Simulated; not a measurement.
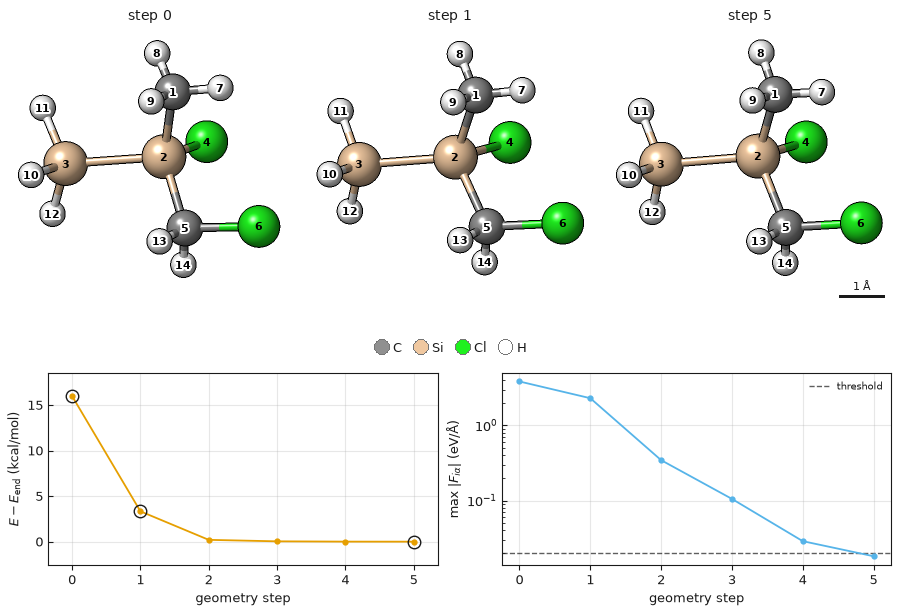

Frames of a relaxation of C2H8Cl2Si2, marked on the history of the run. A ball-and-stick model, seen at a tilt.

The run prepares the start of a later molecular dynamics calculation, from a guessed geometry.

Method: RHF/STO-3G. Settings: no spin polarisation; force threshold 0.02 eV/Å; at most 40 steps.

What happens along the run?

Answer. Si2 moves most after the best rigid fit: 0.14 Å. By element the largest moves are Si 0.14 Å, H 0.11 Å, Cl 0.10 Å, C 0.08 Å. Some distances before and after: Si3–H10 1.537 → 1.423 Å, Si2–Cl4 2.018 → 2.101 Å, Si3–H11 1.480 → 1.422 Å, Si2–C5 1.830 → 1.884 Å. Among the angles between lasting bonds that change: C1–Si2–Si3 107.0° → 114.1°, H8–C1–H9 113.5° → 108.0°, C1–Si2–C5 115.1° → 109.7°. Over 5 geometry steps the energy falls by 16.0 kcal/mol. Largest force component: 3.8 eV/Å at the start, 0.018 eV/Å at the end. Cost: 14 s on 1 thread of Arm Neoverse V1, with other jobs on the host, peak memory 0.13 GiB. From step 0 to 1: Si2 moves most (0.19 Å), energy −12.7 kcal/mol. From step 1 to 5: Cl4 moves most (0.09 Å), energy −3.33 kcal/mol.

| step | E − E(0), kcal/mol | largest force component, eV/Å |
| --- | --- | --- |
| 0 | 0.00 | 3.8374 |
| 1 | -12.66 | 2.2991 |
| 2 | -15.79 | 0.3446 |
| 3 | -15.95 | 0.1051 |
| 4 | -15.99 | 0.0288 |
| 5 | -15.99 | 0.0181 |

Limits of the set-up: STO-3G is a minimal basis, so the numbers are rough.
